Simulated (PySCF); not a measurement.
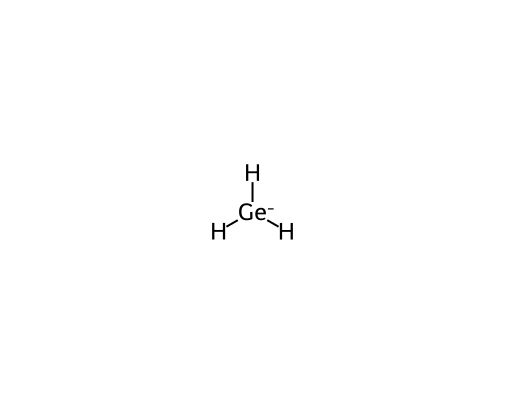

Structural formula above. State: charge −1, singlet. The computed structure is the end point of a PBE0/def2-TZVPD optimisation.

What does the molecule look like in three dimensions?

It has 4 atoms: 1 germanium and 3 hydrogen (GeH₃⁻). SMILES: `[GeH3-]`. This geometry has C3v symmetry. Coordination: 1 Ge trigonal pyramidal.

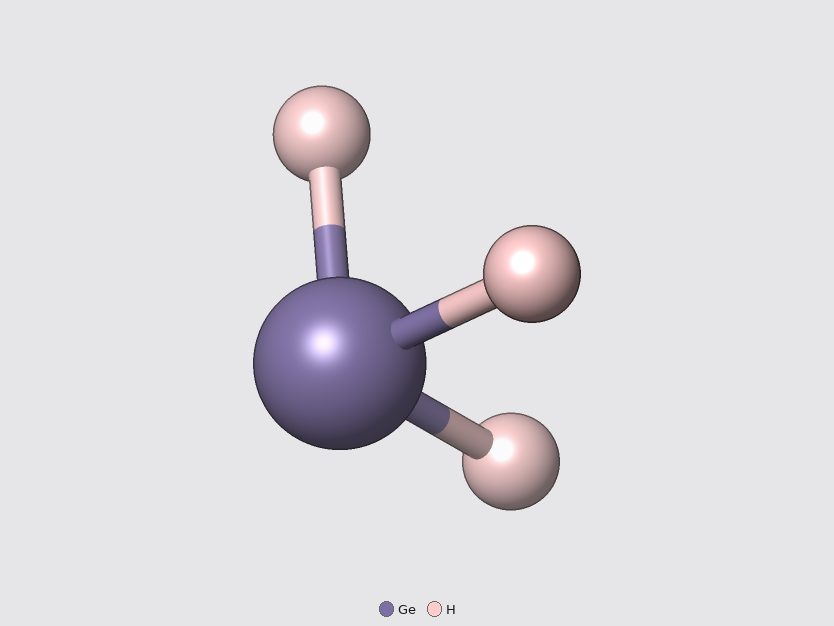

Time and hardware: the run behind this (4 atoms in its input) took 7.3 s of wall time on 4 threads (processor not recorded).
